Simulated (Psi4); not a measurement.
CO: polarizability calculation

CO, computed with B97-3/jun-cc-pV(D+d)Z, RKS, ZORA (Psi4 1.11).

The geometry comes from this level: PBE0-D4/def2-TZVP.

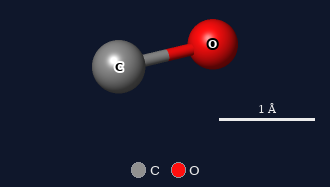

Figure 1. The input geometry (ball-and-stick view, seen at a tilt). Bond lengths as drawn: C–O 1.12 Å.

Input file (calc.py):
```python
import psi4

psi4.set_memory(1600000000)
psi4.set_num_threads(1)
psi4.set_output_file('run.log', False)

with open('co.xyz') as f:
    atoms = ''.join(f.readlines()[2:])
mol = psi4.geometry('0 1\n' + atoms + 'symmetry c1')

psi4.set_options(dict(reference='rks', scf_type='direct', level_shift=0.1, maxiter=80, relativistic='zora'))

E = psi4.properties('b97-3/jun-cc-pV(D+d)Z', properties=['dipole_polarizabilities'])
print(f'total energy {E:.8f} hartree = {E * 27.211386:.5f} eV')
```

File co.xyz:
```
2
CO
C      0.479900    -0.155100     0.247200
O     -0.479900     0.155100    -0.247200
```

Machine: 1 thread of AMD EPYC (Zen 3), 24 GiB of memory available, shared host.

Command:
```bash
python calc.py
```

Output:
```
h
    h
    h

    -----------------------------------------------------------------------

    Memory:     1.5 GiB
    Threads:    1
                ecpint, einsums, f̶o̶r̶t̶e̶, gauxc, gcp, g̶d̶m̶a̶, geometric, g̶p̶u̶_̶d̶f̶c̶c̶,
                i̶n̶t̶e̶g̶r̶a̶t̶o̶r̶x̶x̶, i̶p̶i̶, libefp, m̶d̶i̶, m̶p̶2̶d̶, m̶r̶c̶c̶, ooo,
                o̶p̶e̶n̶f̶e̶r̶m̶i̶o̶n̶p̶s̶i̶4̶, pcmsolver, p̶s̶i̶4̶f̶o̶c̶k̶c̶i̶, p̶s̶i̶x̶a̶s̶,
                p̶y̶e̶i̶n̶s̶u̶m̶s̶, r̶e̶s̶p̶, s̶i̶m̶i̶n̶t̶, s̶n̶s̶m̶p̶2̶,
                v̶2̶r̶d̶m̶_̶c̶a̶s̶s̶c̶f̶

   => Loading Basis Set <=

    Name: JUN-CC-PV(D+D)Z
    Role: ORBITAL
    Keyword: BASIS

         ---------------------------------------------------------
                                   SCF
                              RKS Reference
                        1 Threads,   1525 MiB Core
         ---------------------------------------------------------

  ==> Geometry <==

    Molecular point group: c1
    Full point group: C_inf_v

    Geometry (in Angstrom), charge = 0, multiplicity = 1:

       Center              X                  Y                   Z               Mass
    ------------   -----------------  -----------------  -----------------  -----------------
         C           -0.000000000000    -0.000000000000     0.641815696848    12.000000000000
         O            0.000000000000     0.000000000000    -0.481514815512    15.994914619570

  Running in c1 symmetry.

  Rotational constants: A = ************  B =      1.94849  C =      1.94849 [cm^-1]
  Rotational constants: A = ************  B =  58414.15024  C =  58414.15024 [MHz]
  Nuclear repulsion =   22.611783293223233

  Charge       = 0
  Multiplicity = 1
  Electrons    = 14
  Nalpha       = 7
  Nbeta        = 7

  ==> Algorithm <==

  SCF Algorithm Type is DIRECT.
  DIIS enabled.
  MOM disabled.
  Fractional occupation disabled.
  Guess Type is SAD.
  Energy threshold   = 1.00e-06
  Density threshold  = 1.00e-06
  Integral threshold = 1.00e-12

  ==> Primary Basis <==

  Basis Set: JUN-CC-PV(D+D)Z
    Blend: JUN-CC-PV(D+D)Z
    Number of shells: 16
    Number of basis functions: 36
    Number of Cartesian functions: 38
    Spherical Harmonics?: true
    Max angular momentum: 2

  ==> DFT Potential <==

   => LibXC <=

    Version 7.1.2

   => Composite Functional: B97-3 <=

    B97-3 Hyb-GGA Exchange-Correlation Functional

    Deriv               =              1
    GGA                 =           TRUE
    Meta                =          FALSE

    Exchange Hybrid     =           TRUE
    MP2 Hybrid          =          FALSE

   => Exchange-Correlation Functionals <=

    1.0000       Becke 97-3

   => Exact (HF) Exchange <=

    0.2693               HF

   => LibXC Density Thresholds  <==

    XC_HYB_GGA_XC_B97_3:  1.00E-14

   => Molecular Quadrature <=

    Radial Scheme          =       TREUTLER
    Pruning Scheme         =           NONE
    Nuclear Scheme         =       TREUTLER

    Blocking Scheme        =         OCTREE
    BS radius alpha        =              1
    Pruning alpha          =              1
    Radial Points          =             75
    Spherical Points       =            302
    Total Points           =          44634
    Total Blocks           =            414
    Max Points             =            256
    Max Functions          =             36
    Weights Tolerance      =       1.00E-15

   => Loading Basis Set <=

    Name: (JUN-CC-PV(D+D)Z AUX)
    Role: JKFIT
    Keyword: DF_BASIS_SCF

  Starting with a DF guess...

  ==> Integral Setup <==

  DFHelper Memory: AOs need 0.002 GiB; user supplied 1.072 GiB.
  SCF_SUBTYPE=INCORE selected. In-core MEM_DF algorithm will be used.
  Using in-core AOs.

  ==> MemDFJK: Density-Fitted J/K Matrices <==

    J tasked:                   Yes
    K tasked:                   Yes
    wK tasked:                   No
    Memory [MiB]:              1098
    Algorithm:                 Core
    Schwarz Cutoff:           1E-12
    Mask sparsity (%):       0.0000
    Fitting Condition:        1E-10

   => Auxiliary Basis Set <=

  Basis Set: (JUN-CC-PV(D+D)Z AUX)
    Blend: JUN-CC-PVDZ-JKFIT
    Number of shells: 54
    Number of basis functions: 158
    Number of Cartesian functions: 182
    Spherical Harmonics?: true
    Max angular momentum: 3

  Cached 100.0% of DFT collocation blocks in 0.045 [GiB].

 OEINTS: Using relativistic (ZORA) kinetic integrals.

        ____  ____  ___  ___
       /_  / / __ \/ _ \/ _ |
        / /_/ /_/ / , _/ __ |
       /___/\____/_/|_/_/ |_|
      ========================

  ==> ZORA Details <==
    Total number of grid points: 492370
    Total number of batches: 3495
    Using 1 thread(s)

  Minimum eigenvalue in the overlap matrix is 4.6772527274E-03.
  Reciprocal condition number of the overlap matrix is 1.1312290195E-03.
    Using symmetric orthogonalization.

  ==> Pre-Iterations <==

  SCF Guess: Superposition of Atomic Densities via on-the-fly atomic UHF (no occupation information).

   -------------------------
    Irrep   Nso     Nmo
   -------------------------
     A         36      36
   -------------------------
    Total      36      36
   -------------------------

  ==> Iterations <==

                           Total Energy        Delta E     RMS |[F,P]|

   @DF-RKS iter SAD:  -112.84316946186166   -1.12843e+02   0.00000e+00
   @DF-RKS iter   1:  -113.34395318420208   -5.00784e-01   1.06496e-02 DIIS/ADIIS/SHIFT
   @DF-RKS iter   2:  -113.30687250659001    3.70807e-02   1.43087e-02 DIIS/ADIIS/SHIFT
   @DF-RKS iter   3:  -113.39774332890937   -9.08708e-02   1.53797e-03 DIIS/ADIIS
   @DF-RKS iter   4:  -113.39934306724402   -1.59974e-03   1.09168e-04 DIIS/ADIIS
   @DF-RKS iter   5:  -113.39934982533191   -6.75809e-06   1.81945e-05 DIIS
   @DF-RKS iter   6:  -113.39935001007450   -1.84743e-07   1.68181e-06 DIIS
   @DF-RKS iter   7:  -113.39935001161862   -1.54412e-09   2.61011e-07 DIIS

  DF guess converged.

  ==> DirectJK: Integral-Direct J/K Matrices <==

    J tasked:                  Yes
    K tasked:                  Yes
    wK tasked:                  No
    Integrals threads:           1
    Screening Type:           CSAM
    Screening Cutoff:        1E-12
    Incremental Fock:           No

   @RKS iter   8:  -113.39938963864154   -1.13399e+02   5.55684e-06 DIIS
   @RKS iter   9:  -113.39938965854314   -1.99016e-08   2.29364e-06 DIIS
   @RKS iter  10:  -113.39938965732237    1.22077e-09   2.82225e-06 DIIS
   @RKS iter  11:  -113.39938966115989   -3.83751e-09   4.80327e-07 DIIS
  Energy and wave function converged.

  ==> Post-Iterations <==

   Electrons on quadrature grid:
      Ntotal   =   14.0000001889 ; deviation = 1.889e-07

    Orbital Energies [Eh]
    ---------------------

    Doubly Occupied:

       1A    -19.411438     2A    -10.405465     3A     -1.217727
       4A     -0.609130     5A     -0.501618     6A     -0.501618
       7A     -0.399449

    Virtual:

       8A     -0.022807     9A     -0.022807    10A      0.043213
      11A      0.069264    12A      0.078050    13A      0.078050
      14A      0.170719    15A      0.193923    16A      0.193923
      17A      0.274200    18A      0.423998    19A      0.591260
      20A      0.591260    21A      0.742122    22A      0.986344
      23A      1.112764    24A      1.112765    25A      1.120990
      26A      1.120990    27A      1.174694    28A      1.302869
      29A      1.302869    30A      1.783829    31A      2.069635
      32A      2.576602    33A      2.576603    34A      3.064095
      35A      3.064095    36A      3.585693

    Final Occupation by Irrep:
              A
    DOCC [     7 ]
    NA   [     7 ]
    NB   [     7 ]

  @RKS Final Energy:  -113.39938966115989

   => Energetics <=

    Nuclear Repulsion Energy =             22.6117832932232332
    One-Electron Energy =                -198.5119081166270121
    Two-Electron Energy =                  72.7797285719142906
    DFT Exchange-Correlation Energy =     -10.2789934096703988
    Empirical Dispersion Energy =           0.0000000000000000
    VV10 Nonlocal Energy =                  0.0000000000000000
    Total Energy =                       -113.3993896611598871

Computation Completed

Properties will be evaluated at   0.000000,   0.000000,   0.000000 [a0]

Properties computed using the B97-3 density matrix

 Multipole Moments:

 ------------------------------------------------------------------------------------
     Multipole            Electronic (a.u.)      Nuclear  (a.u.)        Total (a.u.)
 ------------------------------------------------------------------------------------

 L = 1.  Multiply by 2.5417464519 to convert [e a0] to [Debye]
 Dipole X            :         -0.0000000            0.0000000           -0.0000000
 Dipole Y            :         -0.0000000            0.0000000           -0.0000000
 Dipole Z            :         -0.0431569           -0.0023137           -0.0454706
 Magnitude           :                                                    0.0454706

 ------------------------------------------------------------------------------------

         ---------------------------------------------------------
                       CPSCF Linear Response Solver
         ---------------------------------------------------------

   ==> Requested Responses <==

    Dipole polarizabilities

   ==> Coupled-Perturbed RKS Solver <==

    Maxiter             =         100
    Convergence         =   1.000E-06
    Number of equations =           3
   -----------------------------------------------------
     Iter   Residual RMS      Max RMS  Remain  Time [s]
   -----------------------------------------------------
    Guess      2.738e+00    3.341e+00       3         1
        1      8.112e-01    1.337e+00       3         1
        2      1.238e-01    2.382e-01       3         1
        3      2.100e-02    4.616e-02       3         1
        4      2.144e-03    4.475e-03       3         1
        5      2.602e-04    6.070e-04       3         2
        6      2.360e-05    6.342e-05       3         2
        7      1.401e-06    3.919e-06       1         2
        8      1.647e-07    2.115e-07       0         2
   -----------------------------------------------------

    Solver has converged.

   ==> Response Properties <==

    => Dipole polarizabilities <=

              X          Y          Z
    ----- ---------- ---------- ----------
      X      9.71181   -0.00000    0.00000
      Y     -0.00000    9.71181   -0.00000
      Z     -0.00000   -0.00000   14.77768

	total time  =          5 seconds =       0.08 minutes
```

Standard output:
```
total energy -113.39938966 hartree = -3085.75456 eV
```

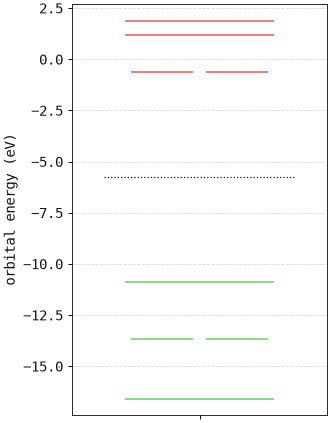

Figure 2. Orbital energies near the frontier; the dotted line parts filled from empty levels, and levels within 0.02 eV of each other stand side by side. Highest filled −10.87 eV, lowest empty −0.62 eV, 10.25 eV apart.

Summary:

```json
{"quantity": "outcome", "value": "converged"}
{"quantity": "total energy", "value": "−113.399390 hartree"}
{"quantity": "basis functions", "value": "36"}
{"quantity": "HOMO", "value": "−10.87 eV"}
{"quantity": "LUMO", "value": "−0.62 eV"}
{"quantity": "dipole moment", "value": "0.12 D"}
{"quantity": "wall time", "value": "6.3 s"}
{"quantity": "peak memory", "value": "0.3 GiB"}
```

Notes:

Settings chosen away from the usual ones: level_shift set to 0.1.
